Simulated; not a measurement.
**[BPH5]− (SMILES [BH3-]P): levels of theory compared**

We compute a comparison of 6 runs (B3LYP/STO-3G, CAM-B3LYP/STO-3G, UPBE0/STO-3G, wB97X/STO-3G, CCSDT(Q)/STO-3G, CCSDT/STO-3G) of [BPH5]−. 

The calculation is run with an electronic-structure code.

1 further run of the same task is left out (set aside as unsound or not needed).

## Step 1: The system as given

[BPH5]−: 7 atoms, total charge -1, spin state singlet. As SMILES, `[BH3-]P`. The H6–P2 distance was set to 2.770 Å, away from the relaxed value. At this shape a bond of the SMILES string is far longer than usual.

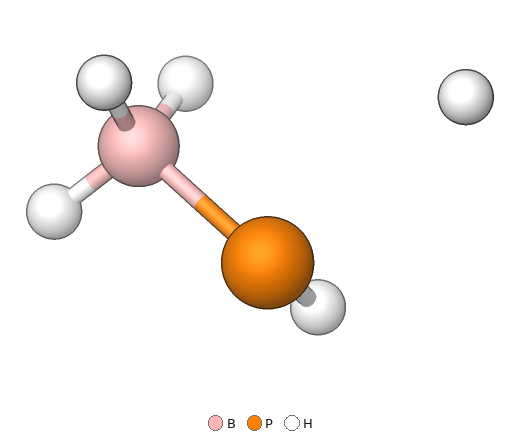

Viewed from a chosen angle; boron pink, phosphorus orange, hydrogen white.

## Step 2: A single-point energy at B3LYP/STO-3G (run 1)

molecule.yaml

```yaml
crystal:
  periodic: [false, false, false]
  atoms:
    - symbol: B
      position_ang: [-0.027753, -1.819222, -0.339610]
    - symbol: P
      position_ang: [1.175847, -0.999132, 1.019560]
    - symbol: H
      position_ang: [-1.105993, -1.943552, 0.198650]
    - symbol: H
      position_ang: [0.451007, -2.900472, -0.603110]
    - symbol: H
      position_ang: [-0.079153, -1.093772, -1.306120]
    - symbol: H
      position_ang: [0.219110, 1.599520, 0.971100]
    - symbol: H
      position_ang: [2.237127, -0.639292, 0.204920]
basis:
  gaussian: {orbitals: STO-3G}
total_charge: -1
accuracy: high
hamiltonian: {xc: {name: B3LYP}}
```

Launch:

```sh
$ dft run molecule.yaml --threads 1 --pin off --max-ram 2610MiB --events-out events.jsonl --progress --plain --runs-dir runs
```

Output:

```text
Warning: RAYON_NUM_THREADS=1 ignored (pool sized by the plan → 1); use --threads N
Functional definition: B3LYP
  name "B3LYP"
  parameter a0 = 0.2
  parameter ax = 0.72
  parameter ac = 0.81
  exchange = (1 - a0 - ax)*slater_x + ax*b88_x + a0*exact_x
  correlation = (1 - ac)*vwn_rpa_c + ac*lyp_c
331 factors; integrals over basis functions are off by at most 1.3e-8 eV
mean field evaluation 1: about -9919.7453 eV, gradient 2.3e1 eV
mean field evaluation 2: about -9906.8319 eV, gradient 3.2e1 eV
mean field evaluation 4: about -9925.3531 eV, gradient 1.1e1 eV
mean field evaluation 8: about -9926.0974 eV, gradient 1.1e-1 eV
mean field evaluation 16: about -9926.0423 eV, gradient 1.6e-4 eV
mean field -9926.04231180 eV, -364.7753268455 hartree, gradient 3.6e-8 eV, S^2 0.000000; 0 other end points of the search recorded, 0 dependent functions left out
reference -9926.04234148 eV, -364.7753279361 hartree; 13, 13 occupied and 6, 6 virtual orbitals, 331 factors
Total energy: -9926.04234148 eV, -364.7753279361 hartree
```

Wall time 1.2 s (1 thread of Arm Neoverse V2, shared host); peak memory 0.096 GiB.

## Step 3: The energy at CAM-B3LYP/STO-3G (run 2)

molecule.yaml

```yaml
crystal:
  periodic: [false, false, false]
  atoms:
    - {symbol: B, position_ang: [-0.027753, -1.819222, -0.339610]}
    - {symbol: P, position_ang: [1.175847, -0.999132, 1.019560]}
    - {symbol: H, position_ang: [-1.105993, -1.943552, 0.198650]}
    - {symbol: H, position_ang: [0.451007, -2.900472, -0.603110]}
    - {symbol: H, position_ang: [-0.079153, -1.093772, -1.306120]}
    - {symbol: H, position_ang: [0.219110, 1.599520, 0.971100]}
    - {symbol: H, position_ang: [2.237127, -0.639292, 0.204920]}
basis:
  gaussian:
    orbitals: STO-3G
hamiltonian:
  xc: {name: CAM-B3LYP}
accuracy: high
total_charge: -1
```

Launch:

```sh
$ dft run molecule.yaml --threads 1 --pin off --max-ram 2610MiB --events-out events.jsonl --progress --plain --runs-dir runs
```

Output:

```text
Warning: RAYON_NUM_THREADS=1 ignored (pool sized by the plan → 1); use --threads N
Functional definition: CAM-B3LYP
  name "CAM-B3LYP"
  parameter alpha = 0.19
  parameter beta = 0.46
  parameter omega = 0.33/bohr
  parameter ac = 0.81
  exchange = (1 - alpha - beta)*b88_x + beta*b88_x_sr(omega) + alpha*exact_x + beta*exact_x_lr(omega)
  correlation = (1 - ac)*vwn5_c + ac*lyp_c
331 factors; integrals over basis functions are off by at most 1.3e-8 eV
174 factors; integrals over basis functions are off by at most 9.5e-10 eV
mean field evaluation 1: about -9918.5727 eV, gradient 2.1e1 eV
mean field evaluation 2: about -9908.1632 eV, gradient 3.0e1 eV
mean field evaluation 4: about -9923.6435 eV, gradient 6.6e0 eV
mean field evaluation 8: about -9923.9246 eV, gradient 1.1e-1 eV
mean field evaluation 16: about -9923.8677 eV, gradient 4.5e-5 eV
mean field -9923.86772126 eV, -364.6954121172 hartree, gradient 3.1e-8 eV, S^2 0.000000; 0 other end points of the search recorded, 0 dependent functions left out
reference -9923.86773572 eV, -364.6954126484 hartree; 13, 13 occupied and 6, 6 virtual orbitals, 331 factors
Total energy: -9923.86773572 eV, -364.6954126484 hartree
```

It took 1.3 s on 1 thread of Arm Neoverse V2, shared host; peak memory 0.098 GiB.

Run 3 isn't shown in full; the table further down has it.

## Step 4: A single-point energy at wB97X/STO-3G (run 4)

job.yaml

```yaml
crystal:
  periodic: [false, false, false]
  atoms:
    - {symbol: B, position_ang: [-0.027753, -1.819222, -0.339610]}
    - {symbol: P, position_ang: [1.175847, -0.999132, 1.019560]}
    - {symbol: H, position_ang: [-1.105993, -1.943552, 0.198650]}
    - {symbol: H, position_ang: [0.451007, -2.900472, -0.603110]}
    - {symbol: H, position_ang: [-0.079153, -1.093772, -1.306120]}
    - {symbol: H, position_ang: [0.219110, 1.599520, 0.971100]}
    - {symbol: H, position_ang: [2.237127, -0.639292, 0.204920]}
basis:
  gaussian:
    orbitals: STO-3G
total_charge: -1
hamiltonian:
  xc: {name: wB97X}
accuracy: high
```

Launch:

```sh
$ dft run job.yaml --threads 1 --pin off --max-ram 2610MiB --events-out events.jsonl --progress --plain --runs-dir runs
```

Output:

```text
Warning: RAYON_NUM_THREADS=1 ignored (pool sized by the plan → 1); use --threads N
Functional definition: wB97X
  name "wB97X"
  parameter omega = 0.3/bohr
  parameter cx = 0.157706
  parameter cx1 = 0.726479
  parameter cx2 = 1.04760
  parameter cx3 = -5.70635
  parameter cx4 = 13.2794
  parameter css1 = -4.33879
  parameter css2 = 18.2308
  parameter css3 = -31.7430
  parameter css4 = 17.2901
  parameter cos1 = 2.37031
  parameter cos2 = -11.3995
  parameter cos3 = 6.58405
  parameter cos4 = -3.78132
  exchange = spin_sum(e_x_unif_sr(omega)*poly(b97_u_x, 1 - cx, cx1, cx2, cx3, cx4)) + cx*exact_x_sr(omega)
      + exact_x_lr(omega)
  correlation = spin_sum(e_c_pw_same_spin*poly(b97_u_same, 1, css1, css2, css3, css4))
      + integral(e_c_pw_opposite_spin*poly(b97_u_opposite, 1, cos1, cos2, cos3, cos4))
331 factors; integrals over basis functions are off by at most 1.3e-8 eV
163 factors; integrals over basis functions are off by at most 1.5e-9 eV
mean field evaluation 1: about -9919.7215 eV, gradient 2.0e1 eV
mean field evaluation 2: about -9912.2575 eV, gradient 3.2e1 eV
mean field evaluation 4: about -9924.6454 eV, gradient 1.7e0 eV
mean field evaluation 8: about -9924.6032 eV, gradient 3.4e-2 eV
mean field evaluation 16: about -9924.6033 eV, gradient 6.1e-6 eV
mean field -9924.60325422 eV, -364.7224424549 hartree, gradient 5.4e-8 eV, S^2 0.000000; 0 other end points of the search recorded, 0 dependent functions left out
reference -9924.60325225 eV, -364.7224423825 hartree; 13, 13 occupied and 6, 6 virtual orbitals, 331 factors
Total energy: -9924.60325225 eV, -364.7224423825 hartree
```

It took 4.5 s on 1 thread of Arm Neoverse V2, shared host; peak memory 0.26 GiB.

Run 5 isn't shown in full; the table further down has it.

## Step 5: A single-point energy at CCSDT/STO-3G (run 6)

molecule.yaml, as its differences from that of step 3:

```diff
@@ -13,5 +13,8 @@
     orbitals: STO-3G
-hamiltonian:
-  xc: {name: CAM-B3LYP}
+scf:
+  omitted_lower_state_checks: [cluster_reference, increment]
 accuracy: high
+correlation:
+  method: ccsdt
+  frozen_orbitals: {B: 1, H: 0, P: 5}
 total_charge: -1
```

Launch:

```sh
$ dft run molecule.yaml --threads 1 --pin off --max-ram 2610MiB --events-out events.jsonl --progress --plain --runs-dir runs
```

Output:

```text
Warning: RAYON_NUM_THREADS=1 ignored (pool sized by the plan → 1); use --threads N
[... 11 lines left out ...]
6 core orbitals not correlated: weight in the atoms' cores, before any rotation towards them, 1.000 or more for the frozen orbitals, at most 0.000 for the correlated occupied ones
[... 35 lines left out ...]
WARN: these amplitudes may be one of several solutions (largest doubles amplitude 0.66, level shift 6.49 eV)
Total energy: -9905.83540051 eV, -364.0327365522 hartree
Checks for a lower state left out: cluster_reference, increment
```

Run time: 0.28 s. Hardware: 1 thread of Arm Neoverse V2, shared host.

## Step 6: The series

| run | level | frozen core orbitals | energy (Eh) | wall time |
| --- | --- | --- | --- | --- |
| 1 | B3LYP/STO-3G | – | -364.775328 | 1.2 s |
| 2 | CAM-B3LYP/STO-3G | – | -364.695413 | 1.3 s |
| 3 | UPBE0/STO-3G | – | -364.608879 | 4.2 s |
| 4 | wB97X/STO-3G | – | -364.722442 | 4.5 s |
| 5 | CCSDT(Q)/STO-3G | 6 | -364.032685 | 0.3 s |
| 6 | CCSDT/STO-3G | 6 | -364.032737 | 0.28 s |

## Step 7: Results

| quantity | value |
| --- | --- |
| run 6: total energy | -364.03274 Eh |
| run 6: correlation energy (6 core orbitals frozen) | -207.3 mEh |
| run 6: T1 diagnostic | 0.069 |

In words: Totals of different functionals can't be ranked against each other. In runs 5, 6 the log says that unrestricted orbitals would lower the reference, so the values rest on an unstable closed-shell determinant (other closed-shell runs at this shape may share the fault). In runs 1, 2, 3, 4, 5, 6 the basis is minimal, so the values are rough. Spin contamination of the reference: run 3 ⟨S²⟩ = 0.76. Where it is this large, the reference is a mixture of spin states, and values that rest on it are in doubt. All runs together took 12 s, the longest 4.5 s.
